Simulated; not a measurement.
## Geometry relaxation, with input and output: GaH3Cl

- system: GaH3Cl, multiplicity 2
- method: UKS PBE0-D4/def2-SVP

The input holds or restrains some coordinates. It belongs to a series of runs on one base structure; here: pulled along the bonds that form and break, towards end B. Figures and captions count atoms from 1; the log counts them from 0 in places.

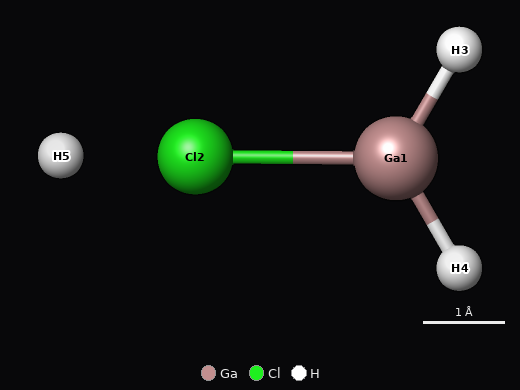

The structure as given in the input (ball-and-stick view, seen on its broad side; atoms are numbered from 1 in the order of the input). Sticks mark near contacts. Bond lengths as drawn: Cl–Ga 2.49 Å and Ga–H 1.57 Å.

## Input
```yaml
crystal:
  periodic: [false, false, false]
  atoms:
    - { symbol: Ga, position_ang: [0.0, 0.0, 0.0] }
    - { symbol: Cl, position_ang: [0.0, 0.0, 2.49] }
    - { symbol: H, position_ang: [1.3596, 0.0, -0.785] }
    - { symbol: H, position_ang: [-1.3596, 0.0, -0.785] }
    - { symbol: H, position_ang: [0.0, 0.0, 4.16] }
magnetization:
  spin_polarized: true
  initial_magnetization: 1
basis:
  gaussian: { orbitals: def2-SVP }
hamiltonian:
  xc: pbe0
  dispersion: d4
relax:
  f_tol: 0.15
  max_steps: 25
  restrain:
    - { distance: [1, 4], at: 1.37, k: 30.0 }
    - { distance: [0, 1], at: 3.44, k: 30.0 }
```

Hardware: 1 thread of AMD EPYC (Zen 3), 192 GiB of memory available, shared host.

Command:
```bash
dft run input.yaml --threads 1 --pin off --max-ram 2048MiB --backend cpu --events-out ev --progress --plain --runs-dir out
```

## Log
```
The last accepted step is kept in [file] (removed where the run ends without a failure and the disk answers)
Engine: dft, x86_64-unknown-linux-gnu
Functional definition: PBE0
  parameter a = 0.25
  parameter kappa = 0.804
  parameter beta = 0.06672455060314922
  exchange = (1 - a)*pbe_x(kappa = kappa, mu = beta*pi^2/3) + a*exact_x
  correlation = pbe_c(beta = beta)
675 factors; integrals over basis functions are off by at most 3.7e-4 eV
mean field evaluation 1: about -64924.6654 eV, gradient 1.4e1 eV
mean field evaluation 2: about -64924.7479 eV, gradient 1.6e1 eV
mean field evaluation 4: about -64925.4326 eV, gradient 5.6e-1 eV
mean field evaluation 8: about -64925.4450 eV, gradient 3.1e-2 eV
mean field evaluation 16: about -64925.4451 eV, gradient 1.7e-5 eV
mean field -64925.44505455 eV, -2385.9660977074 hartree, gradient 1.7e-5 eV, S^2 0.765794; 0 other end points of the search recorded, 0 dependent functions left out
the calculation of the forces begins
reference -64925.44508779 eV, -2385.9660989290 hartree; 26, 25 occupied and 39, 40 virtual orbitals, 675 factors
relax step   1: F+E_penalty+E_count = -64925.50550072 eV  Δ(F+E_penalty+E_count) = +0.000e0 eV  max|allowed force component| = 7.281e-1 eV/Å  E_restraint = 14.88750000 eV  max|allowed force component, restraints' pulls added| = 3.677e1 eV/Å  Δτ_max = 0.0000 Å  (30 SCF iters, accepted)
  distance Cl 1 - H 4 = 1.6700 Å
  distance Ga 0 - Cl 1 = 2.4900 Å
these checks for a lower state are left out or cut short: starts, cluster_reference, orbital_swaps, neighbouring_geometries, increment
675 factors; integrals over basis functions are off by at most 8.0e-4 eV
mean field -64925.47840109 eV, -2385.9673231703 hartree, gradient 1.3e-5 eV, S^2 0.756742; 0 other end points of the search recorded, 0 dependent functions left out
the calculation of the forces begins
reference -64925.47843230 eV, -2385.9673243170 hartree; 26, 25 occupied and 39, 40 virtual orbitals, 675 factors
relax step   2: F+E_penalty+E_count = -64925.53509859 eV  Δ(F+E_penalty+E_count) = -2.960e-2 eV  max|allowed force component| = 1.922e0 eV/Å  E_restraint = 5.30202920 eV  max|allowed force component, restraints' pulls added| = 2.234e1 eV/Å  Δτ_max = 0.1949 Å  (38 SCF iters, accepted)
  distance Cl 1 - H 4 = 1.4635 Å
  distance Ga 0 - Cl 1 = 2.8529 Å
these checks for a lower state are left out or cut short: starts, cluster_reference, orbital_swaps, neighbouring_geometries, increment
677 factors; integrals over basis functions are off by at most 2.6e-4 eV
mean field evaluation 32: about -64925.5911 eV, gradient 1.1e-2 eV
mean field -64925.59108417 eV, -2385.9714641969 hartree, gradient 2.9e-5 eV, S^2 0.751674; 0 other end points of the search recorded, 0 dependent functions left out
the calculation of the forces begins
reference -64925.59111627 eV, -2385.9714653768 hartree; 26, 25 occupied and 39, 40 virtual orbitals, 677 factors
relax step   3: F+E_penalty+E_count = -64925.64439409 eV  Δ(F+E_penalty+E_count) = -1.093e-1 eV  max|allowed force component| = 1.628e0 eV/Å  E_restraint = 1.04851685 eV  max|allowed force component, restraints' pulls added| = 5.732e0 eV/Å  Δτ_max = 0.1948 Å  (33 SCF iters, accepted)
  distance Cl 1 - H 4 = 1.2714 Å
  distance Ga 0 - Cl 1 = 3.1947 Å
these checks for a lower state are left out or cut short: starts, cluster_reference, orbital_swaps, neighbouring_geometries, increment
675 factors; integrals over basis functions are off by at most 1.3e-3 eV
mean field -64925.75546378 eV, -2385.9775050364 hartree, gradient 2.3e-5 eV, S^2 0.751573; 0 other end points of the search recorded, 0 dependent functions left out
the calculation of the forces begins
reference -64925.75549567 eV, -2385.9775062082 hartree; 26, 25 occupied and 39, 40 virtual orbitals, 675 factors
relax step   4: F+E_penalty+E_count = -64925.80567843 eV  Δ(F+E_penalty+E_count) = -1.613e-1 eV  max|allowed force component| = 1.210e0 eV/Å  E_restraint = 0.03678631 eV  max|allowed force component, restraints' pulls added| = 7.475e-1 eV/Å  Δτ_max = 0.1947 Å  (33 SCF iters, accepted)
  distance Cl 1 - H 4 = 1.3305 Å
  distance Ga 0 - Cl 1 = 3.4101 Å
these checks for a lower state are left out or cut short: starts, cluster_reference, orbital_swaps, neighbouring_geometries, increment
675 factors; integrals over basis functions are off by at most 1.3e-3 eV
mean field -64925.90399836 eV, -2385.9829635815 hartree, gradient 1.6e-5 eV, S^2 0.751997; 0 other end points of the search recorded, 0 dependent functions left out
the calculation of the forces begins
reference -64925.90402965 eV, -2385.9829647311 hartree; 26, 25 occupied and 39, 40 virtual orbitals, 675 factors
relax step   5: F+E_penalty+E_count = -64925.95313063 eV  Δ(F+E_penalty+E_count) = -1.475e-1 eV  max|allowed force component| = 1.209e0 eV/Å  E_restraint = 0.01913029 eV  max|allowed force component, restraints' pulls added| = 9.932e-2 eV/Å  Δτ_max = 0.1486 Å  (31 SCF iters, accepted)
  distance Cl 1 - H 4 = 1.3343 Å
  distance Ga 0 - Cl 1 = 3.4413 Å
675 factors; integrals over basis functions are off by at most 1.3e-3 eV
mean field evaluation 64: about -64925.9040 eV, gradient 5.1e-4 eV
```

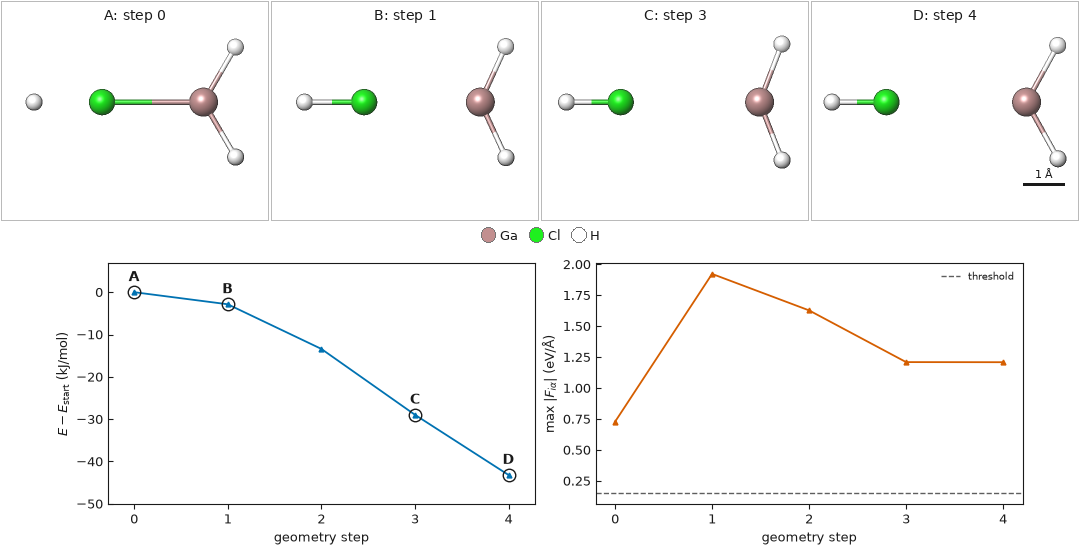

Frames of the restrained relaxation (ball-and-stick view, seen at a tilt) above the curves, on which the letters mark them (the first geometry is step 0 here and step 1 in the log).

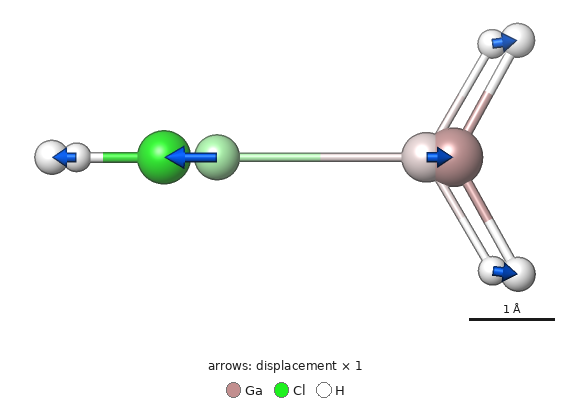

Start (faint) and end (solid) with the displacements as blue arrows, at true length (ball-and-stick view, seen at a tilt). The two geometries are laid on each other by the best rigid fit. The energy falls by 43.2 kJ/mol in 4 geometry steps. The largest force component goes from 0.73 to 1.2 eV/Å. The atom that moves furthest after the best rigid fit is Cl2 (0.63 Å). Largest moves by element: Cl 0.63 Å, Ga 0.32 Å, H 0.31 Å. Distances before and after: Ga1–Cl2 2.490 → 3.441 Å, Cl2–H5 1.670 → 1.334 Å, Ga1–H3 1.570 → 1.598 Å. Bonds break: Ga1–Cl2 (2.49 → 3.44 Å). Among the angles that change: H3–Ga1–H4 120.0° → 122.6°. (Atoms are counted from 1 in the order of the input.)

```
mean field -64925.90399836 eV, -2385.9829635815 hartree, gradient 1.6e-5 eV, S^2 0.751997; 1 other end points of the search recorded, 0 dependent functions left out
the calculation of the forces begins
reference -64925.90402965 eV, -2385.9829647311 hartree; 26, 25 occupied and 39, 40 virtual orbitals, 675 factors
Total energy: -64925.95316191 eV, -2385.9847703086 hartree
Atom 0 at    -0.000001     0.000003    -0.320499 Å, force     0.000002    -0.000012     0.056792 eV/Å
Atom 1 at     0.000016    -0.000026     3.120800 Å, force    -0.000030     0.000049     1.208943 eV/Å
Atom 2 at     1.402022     0.000002    -1.087707 Å, force    -0.061381     0.000004    -0.055446 eV/Å
Atom 3 at    -1.402024     0.000002    -1.087706 Å, force     0.061380     0.000004    -0.055444 eV/Å
Atom 4 at    -0.000012     0.000019     4.455112 Å, force     0.000028    -0.000045    -1.154845 eV/Å
Dipole moment:    -0.000007     0.000011     0.329297 e Å
```

## Trajectory as extended XYZ (Å, eV, eV/Å), 5 frames, from step=1 to step=5
```
5
Properties=species:S:1:pos:R:3:forces:R:3 step=1 energy=-64925.50550
Ga    0.0000    0.0000    0.0000    0.0000   0.0000   0.6855
Cl    0.0000    0.0000    2.4900    0.0000   0.0000  -0.7281
H     1.3596    0.0000   -0.7850    0.1847   0.0000   0.1776
H    -1.3596    0.0000   -0.7850   -0.1847   0.0000   0.1776
H     0.0000    0.0000    4.1600    0.0000   0.0000  -0.3125
5
Properties=species:S:1:pos:R:3:forces:R:3 step=2 energy=-64925.53510
Ga    0.0000    0.0000   -0.1680    0.0000   0.0000   1.2794
Cl    0.0000    0.0000    2.6849    0.0000   0.0000   1.9224
H     1.3733    0.0000   -0.7927    0.9622   0.0000  -0.6445
H    -1.3733    0.0000   -0.7927   -0.9622   0.0000  -0.6445
H     0.0000    0.0000    4.1484    0.0000   0.0000  -1.9127
5
Properties=species:S:1:pos:R:3:forces:R:3 step=3 energy=-64925.64439
Ga    0.0000    0.0000   -0.3150    0.0000   0.0000   1.6277
Cl    0.0000    0.0000    2.8797    0.0000   0.0000  -0.7345
H     1.4006    0.0000   -0.8178    1.2086   0.0000  -0.9415
H    -1.4006    0.0000   -0.8178   -1.2086   0.0000  -0.9415
H     0.0000    0.0000    4.1510    0.0000   0.0000   0.9899
5
Properties=species:S:1:pos:R:3:forces:R:3 step=4 energy=-64925.80568
Ga    0.0000    0.0000   -0.3949    0.0000   0.0000   1.2098
Cl    0.0000    0.0000    3.0153    0.0000   0.0000   1.0370
H     1.4362    0.0000   -0.9431    0.4474   0.0000  -0.6438
H    -1.4362    0.0000   -0.9431   -0.4474   0.0000  -0.6438
H     0.0000    0.0000    4.3457    0.0000   0.0000  -0.9592
5
Properties=species:S:1:pos:R:3:forces:R:3 step=5 energy=-64925.95313
Ga    0.0000    0.0000   -0.3205    0.0000   0.0000   0.0568
Cl    0.0000    0.0000    3.1208    0.0000   0.0000   1.2089
H     1.4020    0.0000   -1.0877   -0.0614   0.0000  -0.0554
H    -1.4020    0.0000   -1.0877    0.0614   0.0000  -0.0554
H     0.0000    0.0000    4.4551    0.0000   0.0000  -1.1548
```

## Summary

| quantity | value |
| --- | --- |
| outcome | converged under the restraints of the input |
| total energy | −64925.9532 eV |
| mean-field energy | −64925.9040 eV |
| ⟨S²⟩ | 0.752 |
| largest force (length of the vector) at the end, held atoms and coordinates included | 1.209 eV/Å |
| wall time | 21 s |
| peak memory | 0.17 GiB |
